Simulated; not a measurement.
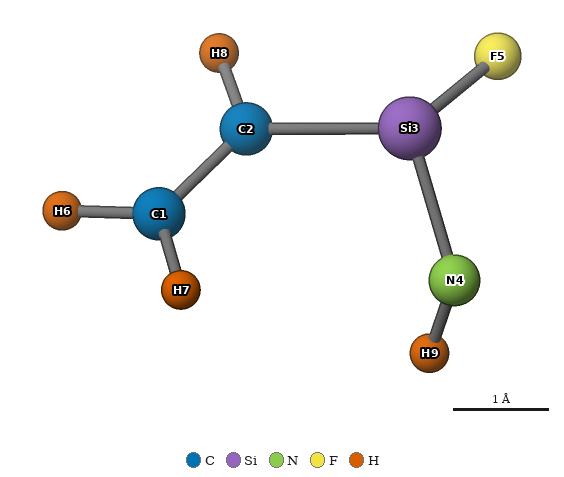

*The structure as given in the input (ball-and-stick view, seen at a tilt; atoms are numbered from 1 in the order of the input).*

Bond lengths as drawn: C–C 1.33 Å, C–H 1.09 Å, C–Si 1.85 Å, F–Si 1.61 Å, H–N 1.01 Å and N–Si 1.70 Å.

# Geometry relaxation of C2H4FNSi

System: C2H4FNSi.
Method: B3LYP/def2-SVP, RKS.

Figures and captions count atoms from 1; the log counts them from 0 in places.

Input
```yaml
crystal:
  periodic: [false, false, false]
  atoms:
    - {symbol: C, position_ang: [-0.738300, 1.181200, -0.941900]}
    - {symbol: C, position_ang: [-0.674200, -0.150400, -0.917000]}
    - {symbol: Si, position_ang: [0.666000, -1.076600, -0.046200]}
    - {symbol: N, position_ang: [1.160300, -0.187000, 1.316700]}
    - {symbol: F, position_ang: [0.086700, -2.544300, 0.286300]}
    - {symbol: H, position_ang: [-1.512500, 1.711600, -1.489100]}
    - {symbol: H, position_ang: [-0.013900, 1.795400, -0.414600]}
    - {symbol: H, position_ang: [-1.408300, -0.721500, -1.482200]}
    - {symbol: H, position_ang: [0.500900, 0.322900, 1.884900]}
basis:
  gaussian:
    orbitals: def2-SVP
relax: {}
hamiltonian:
  xc: {name: B3LYP}
```

Launch command:
```bash
dft run input.yaml --threads 1 --pin off --max-ram 3480MiB --events-out events.jsonl --progress --plain --runs-dir runs
```

Log
```
The last accepted step is kept in runs//last_step.txt (removed where the run ends without a failure and the disk answers)
Functional definition: B3LYP
  name "B3LYP"
  parameter a0 = 0.2
  parameter ax = 0.72
  parameter ac = 0.81
  exchange = (1 - a0 - ax)*slater_x + ax*b88_x + a0*exact_x
  correlation = (1 - ac)*vwn_rpa_c + ac*lyp_c
1016 factors; integrals over basis functions are off by at most 3.3e-4 eV
mean field evaluation 1: about -14199.0460 eV, gradient 8.1e1 eV
mean field evaluation 2: about -14115.8766 eV, gradient 1.6e2 eV
mean field evaluation 4: about -14213.9879 eV, gradient 1.4e1 eV
mean field evaluation 8: about -14214.5672 eV, gradient 4.7e-1 eV
mean field evaluation 16: about -14214.5800 eV, gradient 1.4e-3 eV
mean field -14214.57997156 eV, -522.3761789665 hartree, gradient 5.8e-5 eV, S^2 0.000000; 2 other end points of the search recorded, 0 dependent functions left out
the calculation of the forces begins
reference -14214.58019713 eV, -522.3761872560 hartree; 23, 23 occupied and 71, 71 virtual orbitals, 1016 factors
relax step   1: F+E_penalty+E_count = -14214.57997156 eV  Δ(F+E_penalty+E_count) = +0.000e0 eV  max|allowed force component| = 5.428e0 eV/Å  Δτ_max = 0.0000 Å  (53 SCF iters, accepted)
these checks for a lower state are left out or cut short: starts, cluster_reference, orbital_swaps, neighbouring_geometries, increment
1016 factors; integrals over basis functions are off by at most 4.2e-4 eV
mean field evaluation 32: about -14215.9052 eV, gradient 8.6e-2 eV
mean field -14215.91721835 eV, -522.4253218794 hartree, gradient 1.7e-5 eV, S^2 0.000000; 0 other end points of the search recorded, 0 dependent functions left out
[... from here on the field's lines of each further geometry are left out, up to the last ...]
relax step   2: F+E_penalty+E_count = -14215.91721835 eV  Δ(F+E_penalty+E_count) = -1.337e0 eV  max|allowed force component| = 2.934e0 eV/Å  Δτ_max = 0.1963 Å  (38 SCF iters, accepted)
relax step   3: F+E_penalty+E_count = -14216.47537055 eV  Δ(F+E_penalty+E_count) = -5.582e-1 eV  max|allowed force component| = 1.635e0 eV/Å  Δτ_max = 0.1946 Å  (37 SCF iters, accepted)
relax step   4: F+E_penalty+E_count = -14216.70744119 eV  Δ(F+E_penalty+E_count) = -2.321e-1 eV  max|allowed force component| = 1.633e0 eV/Å  Δτ_max = 0.1951 Å  (31 SCF iters, accepted)
relax step   5: F+E_penalty+E_count = -14216.81266282 eV  Δ(F+E_penalty+E_count) = -1.052e-1 eV  max|allowed force component| = 3.913e-1 eV/Å  Δτ_max = 0.2000 Å  (31 SCF iters, accepted)
relax step   6: F+E_penalty+E_count = -14216.83152682 eV  Δ(F+E_penalty+E_count) = -1.886e-2 eV  max|allowed force component| = 4.050e-1 eV/Å  Δτ_max = 0.1296 Å  (30 SCF iters, accepted)
relax step   7: F+E_penalty+E_count = -14216.83907443 eV  Δ(F+E_penalty+E_count) = -7.548e-3 eV  max|allowed force component| = 1.406e-1 eV/Å  Δτ_max = 0.0484 Å  (31 SCF iters, accepted)
relax step   8: F+E_penalty+E_count = -14216.84642019 eV  Δ(F+E_penalty+E_count) = -7.346e-3 eV  max|allowed force component| = 9.213e-2 eV/Å  Δτ_max = 0.1074 Å  (29 SCF iters, accepted)
relax step   9: F+E_penalty+E_count = -14216.84794475 eV  Δ(F+E_penalty+E_count) = -1.525e-3 eV  max|allowed force component| = 4.194e-1 eV/Å  Δτ_max = 0.0865 Å  (31 SCF iters, accepted)
relax step  10: F+E_penalty+E_count = -14216.85173794 eV  Δ(F+E_penalty+E_count) = -3.793e-3 eV  max|allowed force component| = 2.561e-2 eV/Å  Δτ_max = 0.0356 Å  (31 SCF iters, accepted)
relax step  11: F+E_penalty+E_count = -14216.85180220 eV  Δ(F+E_penalty+E_count) = -6.426e-5 eV  max|allowed force component| = 5.915e-2 eV/Å  Δτ_max = 0.0117 Å  (32 SCF iters, accepted)
relax step  12: F+E_penalty+E_count = -14216.85213845 eV  Δ(F+E_penalty+E_count) = -3.363e-4 eV  max|allowed force component| = 7.778e-3 eV/Å  Δτ_max = 0.0209 Å  (30 SCF iters, accepted)
relax step  13: F+E_penalty+E_count = -14216.85224778 eV  Δ(F+E_penalty+E_count) = -1.093e-4 eV  max|allowed force component| = 1.632e-2 eV/Å  Δτ_max = 0.0232 Å  (31 SCF iters, accepted)
relax step  14: F+E_penalty+E_count = -14216.85191182 eV  Δ(F+E_penalty+E_count) = +3.360e-4 eV  max|allowed force component| = 5.749e-2 eV/Å  Δτ_max = 0.0194 Å  (32 SCF iters, rejected (line search))
the calculation of the forces begins
reference -14216.85250128 eV, -522.4596928932 hartree; 23, 23 occupied and 71, 71 virtual orbitals, 1016 factors
relax step  15: F+E_penalty+E_count = -14216.85227142 eV  Δ(F+E_penalty+E_count) = -2.364e-5 eV  max|allowed force component| = 8.033e-3 eV/Å  Δτ_max = 0.0066 Å  (25 SCF iters, accepted)
```

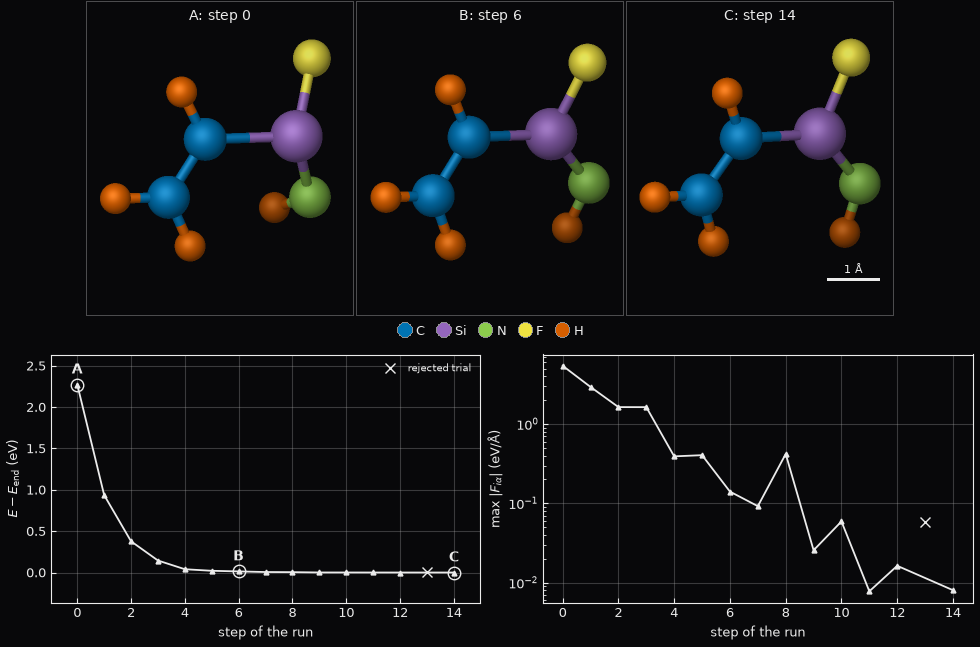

*Frames of the relaxation (ball-and-stick view, seen at a tilt) above the curves, on which the letters mark them (the first geometry is step 0 here and step 1 in the log).*

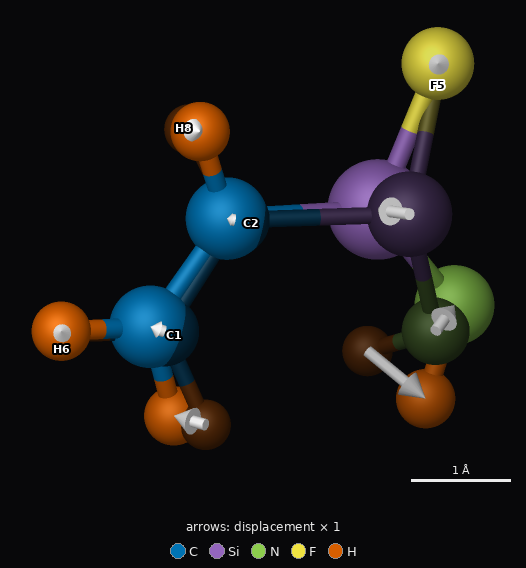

*Start (faint) and end (solid) with the displacements as white arrows, at true length (ball-and-stick view, seen at a tilt). The two geometries are laid on each other by the best rigid fit.*

The atom that moves furthest after the best rigid fit is H9 (0.78 Å). By element the largest moves are H 0.78 Å, Si 0.60 Å, N 0.44 Å, F 0.22 Å, C 0.15 Å. Among the contacts that change: Si3–N4 1.701 → 1.589 Å, C1–H6 1.086 → 1.095 Å, C1–C2 1.333 → 1.342 Å, N4–H9 1.009 → 1.016 Å. Among the angles that change: C2–Si3–N4 109.0° → 136.5°, N4–Si3–F5 114.5° → 117.8°, Si3–N4–H9 121.7° → 124.5°. After 14 geometry steps the energy has fallen by 2.272 eV. Largest force component: 5.4 eV/Å at the start, 0.008 eV/Å at the end. The line search rejected the trial step at point 13 (counted from 0) and went back. (Atoms are counted from 1 in the order of the input.)

```
1016 factors; integrals over basis functions are off by at most 5.7e-4 eV
mean field -14216.85227142 eV, -522.4596844462 hartree, gradient 1.5e-5 eV, S^2 0.000000; 1 other end points of the search recorded, 0 dependent functions left out
the calculation of the forces begins
reference -14216.85250128 eV, -522.4596928932 hartree; 23, 23 occupied and 71, 71 virtual orbitals, 1016 factors
Total energy: -14216.85250128 eV, -522.4596928932 hartree
Atom 0 at    -0.867977     1.205919    -1.020640 Å, force     0.007724     0.004869     0.000772 eV/Å
Atom 1 at    -0.738750    -0.127991    -0.952102 Å, force    -0.000484    -0.006038    -0.001497 eV/Å
Atom 2 at     0.249977    -0.961786     0.371151 Å, force     0.000343     0.004578    -0.008033 eV/Å
Atom 3 at     1.113680    -0.504715     1.624556 Å, force     0.001540    -0.003781     0.002829 eV/Å
Atom 4 at     0.132782    -2.545864     0.072777 Å, force    -0.000977    -0.004003     0.000462 eV/Å
Atom 5 at    -1.456282     1.690648    -1.807416 Å, force     0.001360    -0.000264     0.000008 eV/Å
Atom 6 at    -0.389574     1.872092    -0.293499 Å, force    -0.007839    -0.003901    -0.001603 eV/Å
Atom 7 at    -1.232161    -0.758897    -1.701791 Å, force    -0.001618     0.003890     0.005420 eV/Å
Atom 8 at     1.255004     0.461893     1.903863 Å, force    -0.000050     0.004651     0.001641 eV/Å
Dipole moment:    -0.373048     0.590500    -0.475543 e Å
```

Trajectory as extended XYZ (Å, eV, eV/Å), 15 frames, from step=1 to step=15
```
9
Properties=species:S:1:pos:R:3:forces:R:3 step=1 energy=-14214.57997
C    -0.7383    1.1812   -0.9419    0.3111   0.1520   0.0996
C    -0.6742   -0.1504   -0.9170   -0.0817  -0.6907  -1.5712
Si    0.6660   -1.0766   -0.0462   -0.8858   4.0014   5.4285
N     1.1603   -0.1870    1.3167   -0.0265  -3.5976  -2.9512
F     0.0867   -2.5443    0.2863    0.7972  -0.9737  -0.8087
H    -1.5125    1.7116   -1.4891   -0.4390   0.0633   0.0233
H    -0.0139    1.7954   -0.4146    0.3514   0.1308   0.0859
H    -1.4083   -0.7215   -1.4822   -0.2618  -0.1750  -0.2296
H     0.5009    0.3229    1.8849    0.2351   1.0895  -0.0765
9
Properties=species:S:1:pos:R:3:forces:R:3 step=2 energy=-14215.91722
C    -0.7444    1.1867   -0.9754    0.1001   0.0990  -0.0155
C    -0.6849   -0.1495   -1.0055    0.2176  -0.6189  -0.2516
Si    0.5389   -1.0181    0.0915   -1.1408   0.9078   2.9344
N     1.1775   -0.2984    1.4235   -0.9080  -0.8655  -0.5582
F     0.1648   -2.6189    0.2110    0.8559   0.7391  -0.8294
H    -1.5497    1.7303   -1.4733   -0.0921   0.0822  -0.0621
H    -0.0042    1.7836   -0.4325    0.0343   0.0009  -0.0033
H    -1.4386   -0.7278   -1.5411   -0.1216  -0.0633  -0.2188
H     0.6072    0.4435    1.8987    1.0546  -0.2813  -0.9954
9
Properties=species:S:1:pos:R:3:forces:R:3 step=3 energy=-14216.47537
C    -0.7484    1.1855   -0.9867   -0.1074   0.0237  -0.1017
C    -0.7106   -0.1557   -1.0123    0.2060  -0.2432   0.3828
Si    0.4012   -0.9840    0.2247   -0.7261  -1.4415   0.3096
N     1.1552   -0.3757    1.5012   -0.7727   0.9874   0.6410
F     0.2569   -2.6449    0.1172    0.4214   1.6354  -0.3287
H    -1.5422    1.7408   -1.4959    0.0988   0.0866  -0.1734
H    -0.0087    1.7750   -0.4304   -0.1007  -0.0334   0.0275
H    -1.4497   -0.7328   -1.5731   -0.0648  -0.0175  -0.1138
H     0.7131    0.5230    1.8522    1.0456  -0.9974  -0.6431
9
Properties=species:S:1:pos:R:3:forces:R:3 step=4 energy=-14216.70744
C    -0.7864    1.1882   -0.9832   -0.2788   0.1752  -0.5487
C    -0.7887   -0.1559   -0.9337   -0.1164  -0.0525   0.0576
Si    0.2840   -0.9948    0.3213    0.2762  -1.3593   0.0241
N     1.1370   -0.4275    1.5635   -0.6806   0.9698   0.1686
F     0.3504   -2.6319    0.0084   -0.0627   1.6328   0.1560
H    -1.4587    1.7533   -1.6718    0.4320  -0.3162   0.4038
H    -0.0890    1.7795   -0.3755   -0.1653   0.0186   0.0162
H    -1.4620   -0.7341   -1.5837    0.0775   0.0639   0.0944
H     0.8800    0.5545    1.8516    0.5181  -1.1324  -0.3721
9
Properties=species:S:1:pos:R:3:forces:R:3 step=5 energy=-14216.81266
C    -0.7842    1.1820   -1.0574   -0.2961   0.0858   0.2673
C    -0.8386   -0.1461   -0.8903    0.2944  -0.1428   0.1381
Si    0.2899   -0.9574    0.3520   -0.3913  -0.2000  -0.3014
N     1.0941   -0.4714    1.6376    0.0077  -0.1073  -0.0733
F     0.3587   -2.5114   -0.1140    0.1046   0.2190   0.2165
H    -1.4056    1.7017   -1.7916   -0.0011   0.0652  -0.0752
H    -0.1740    1.8059   -0.3939    0.1184   0.0592  -0.1831
H    -1.5003   -0.7598   -1.5154    0.1165   0.0054  -0.0205
H     1.0268    0.4878    1.9699    0.0469   0.0155   0.0315
9
Properties=species:S:1:pos:R:3:forces:R:3 step=6 energy=-14216.83153
C    -0.8105    1.2058   -1.0497   -0.1473   0.2179   0.0057
C    -0.8001   -0.1243   -0.8739    0.1296  -0.0829  -0.0058
Si    0.2754   -0.9893    0.3685   -0.0663   0.4050  -0.0471
N     1.0984   -0.5170    1.6475    0.0005  -0.0798  -0.0057
F     0.3365   -2.5360   -0.0794   -0.0093  -0.1178   0.0163
H    -1.4515    1.6706   -1.8099    0.0355  -0.0426   0.0157
H    -0.2158    1.9125   -0.4547    0.0403  -0.2033   0.0163
H    -1.4315   -0.7371   -1.5276   -0.0021  -0.0660  -0.0049
H     1.0658    0.4462    1.9760    0.0192  -0.0305   0.0094
9
Properties=species:S:1:pos:R:3:forces:R:3 step=7 energy=-14216.83907
C    -0.8279    1.2022   -1.0389    0.1272   0.0497  -0.1033
C    -0.8081   -0.1304   -0.8860    0.0635  -0.0230   0.0518
Si    0.2804   -0.9680    0.3605   -0.1358   0.1406  -0.0723
N     1.0943   -0.5077    1.6490    0.0107  -0.0471  -0.0327
F     0.3299   -2.5192   -0.0825    0.0306  -0.0750   0.0466
H    -1.4428    1.6826   -1.8074   -0.0611   0.0207   0.0409
H    -0.1953    1.8707   -0.4412   -0.0733  -0.0457   0.0322
H    -1.4346   -0.7529   -1.5366    0.0115  -0.0236   0.0083
H     1.0708    0.4540    1.9800    0.0268   0.0034   0.0284
9
Properties=species:S:1:pos:R:3:forces:R:3 step=8 energy=-14216.84642
C    -0.8388    1.2076   -1.0394   -0.0121  -0.0055  -0.0171
C    -0.7791   -0.1271   -0.9190    0.0217  -0.0921   0.0001
Si    0.2665   -0.9616    0.3599    0.0101   0.0356   0.0160
N     1.1190   -0.5047    1.6239   -0.0645   0.0166   0.0287
F     0.2502   -2.5336   -0.0119    0.0069  -0.0248  -0.0202
H    -1.4608    1.6971   -1.7972    0.0101  -0.0133  -0.0031
H    -0.2606    1.8691   -0.3855   -0.0152   0.0276   0.0218
H    -1.3539   -0.7695   -1.5985   -0.0201   0.0616  -0.0080
H     1.1241    0.4540    1.9645    0.0630  -0.0057  -0.0182
9
Properties=species:S:1:pos:R:3:forces:R:3 step=9 energy=-14216.84794
C    -0.8558    1.2090   -1.0384    0.0134  -0.0383   0.0214
C    -0.7618   -0.1266   -0.9333   -0.0239   0.0675  -0.0244
Si    0.2603   -0.9544    0.3702   -0.0230  -0.4194  -0.1175
N     1.1113   -0.5132    1.6384   -0.0116   0.0327  -0.0108
F     0.2031   -2.5440    0.0190    0.0055   0.4001   0.0928
H    -1.4637    1.6855   -1.8148   -0.0072  -0.0019  -0.0126
H    -0.3294    1.8867   -0.3566    0.0019  -0.0174   0.0135
H    -1.3075   -0.7579   -1.6473    0.0459  -0.0076   0.0478
H     1.2102    0.4463    1.9598   -0.0011  -0.0156  -0.0102
9
Properties=species:S:1:pos:R:3:forces:R:3 step=10 energy=-14216.85174
C    -0.8602    1.2085   -1.0310    0.0028   0.0049   0.0002
C    -0.7540   -0.1260   -0.9402    0.0191  -0.0215   0.0210
Si    0.2564   -0.9597    0.3683   -0.0217  -0.0181  -0.0256
N     1.1108   -0.5100    1.6301    0.0117   0.0109   0.0173
F     0.1772   -2.5411    0.0413   -0.0092   0.0158  -0.0052
H    -1.4586    1.6884   -1.8130   -0.0054   0.0023   0.0005
H    -0.3520    1.8801   -0.3299    0.0002  -0.0035   0.0040
H    -1.2778   -0.7611   -1.6648   -0.0008  -0.0004  -0.0115
H     1.2249    0.4520    1.9362    0.0034   0.0097  -0.0006
9
Properties=species:S:1:pos:R:3:forces:R:3 step=11 energy=-14216.85180
C    -0.8607    1.2079   -1.0282    0.0035  -0.0024  -0.0035
C    -0.7505   -0.1267   -0.9415    0.0001   0.0079  -0.0063
Si    0.2552   -0.9603    0.3685    0.0293  -0.0206   0.0382
N     1.1128   -0.5113    1.6312   -0.0187   0.0591  -0.0162
F     0.1699   -2.5423    0.0467   -0.0095   0.0077  -0.0078
H    -1.4595    1.6885   -1.8096    0.0020   0.0014   0.0016
H    -0.3553    1.8788   -0.3243   -0.0059  -0.0026   0.0066
H    -1.2698   -0.7598   -1.6714   -0.0013  -0.0033   0.0003
H     1.2245    0.4565    1.9254    0.0004  -0.0472  -0.0129
9
Properties=species:S:1:pos:R:3:forces:R:3 step=12 energy=-14216.85214
C    -0.8640    1.2076   -1.0261    0.0015  -0.0078   0.0035
C    -0.7450   -0.1267   -0.9454    0.0021   0.0046   0.0002
Si    0.2538   -0.9604    0.3703   -0.0030  -0.0026  -0.0034
N     1.1133   -0.5087    1.6289   -0.0024   0.0025  -0.0037
F     0.1520   -2.5424    0.0549    0.0016  -0.0033   0.0050
H    -1.4583    1.6886   -1.8106    0.0005   0.0010   0.0001
H    -0.3720    1.8775   -0.3118   -0.0026  -0.0027  -0.0004
H    -1.2529   -0.7613   -1.6821   -0.0005   0.0062  -0.0027
H     1.2398    0.4571    1.9188    0.0029   0.0021   0.0014
9
Properties=species:S:1:pos:R:3:forces:R:3 step=13 energy=-14216.85225
C    -0.8679    1.2067   -1.0216    0.0163  -0.0026   0.0032
C    -0.7401   -0.1274   -0.9502   -0.0075  -0.0040  -0.0060
Si    0.2514   -0.9615    0.3705   -0.0060  -0.0041   0.0012
N     1.1147   -0.5060    1.6250    0.0011   0.0059   0.0039
F     0.1358   -2.5454    0.0692    0.0022   0.0055   0.0007
H    -1.4547    1.6904   -1.8102   -0.0049  -0.0009   0.0058
H    -0.3885    1.8740   -0.2958   -0.0079  -0.0087  -0.0099
H    -1.2362   -0.7603   -1.6968    0.0054   0.0135   0.0034
H     1.2522    0.4607    1.9068    0.0013  -0.0046  -0.0023
9
Properties=species:S:1:pos:R:3:forces:R:3 step=14 energy=-14216.85191 accepted=F
C    -0.8647    1.2058   -1.0219   -0.0575   0.0086   0.0559
C    -0.7346   -0.1282   -0.9559    0.0118  -0.0133  -0.0179
Si    0.2473   -0.9626    0.3721    0.0149   0.0070  -0.0142
N     1.1137   -0.5034    1.6227    0.0030   0.0072   0.0109
F     0.1238   -2.5477    0.0815   -0.0068  -0.0009  -0.0016
H    -1.4592    1.6915   -1.8035    0.0308  -0.0002  -0.0175
H    -0.3986    1.8701   -0.2845    0.0082  -0.0103  -0.0266
H    -1.2226   -0.7580   -1.7104   -0.0005   0.0089   0.0123
H     1.2616    0.4640    1.8968   -0.0041  -0.0072  -0.0014
9
Properties=species:S:1:pos:R:3:forces:R:3 step=15 energy=-14216.85227
C    -0.8680    1.2059   -1.0206    0.0077   0.0049   0.0008
C    -0.7388   -0.1280   -0.9521   -0.0005  -0.0060  -0.0015
Si    0.2500   -0.9618    0.3712    0.0003   0.0046  -0.0080
N     1.1137   -0.5047    1.6246    0.0015  -0.0038   0.0028
F     0.1328   -2.5459    0.0728   -0.0010  -0.0040   0.0005
H    -1.4563    1.6906   -1.8074    0.0014  -0.0003   0.0000
H    -0.3896    1.8721   -0.2935   -0.0078  -0.0039  -0.0016
H    -1.2322   -0.7589   -1.7018   -0.0016   0.0039   0.0054
H     1.2550    0.4619    1.9039   -0.0001   0.0047   0.0016
```

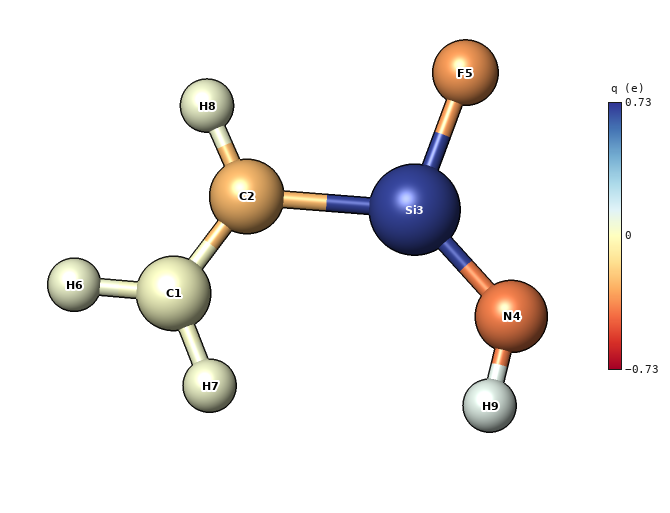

*Mulliken charges, as the colour of each atom (ball-and-stick view, seen on its broad side; atoms are numbered from 1 in the order of the input).*

By element: C −0.25 to +0.02, Si +0.69, N −0.39, F −0.33 and H +0.04 to +0.12 e.

Key numbers

- outcome: converged
- total energy: −522.459693 hartree
- basis functions: 94
- largest force: 0.009 eV/Å
- SCF solution under orbital rotations: stable
- dipole moment: 4.06 D
- hardware: 1 thread of Arm Neoverse V1, 24 GiB of memory available, shared host
- wall time: 70 s
- peak memory: 0.19 GiB
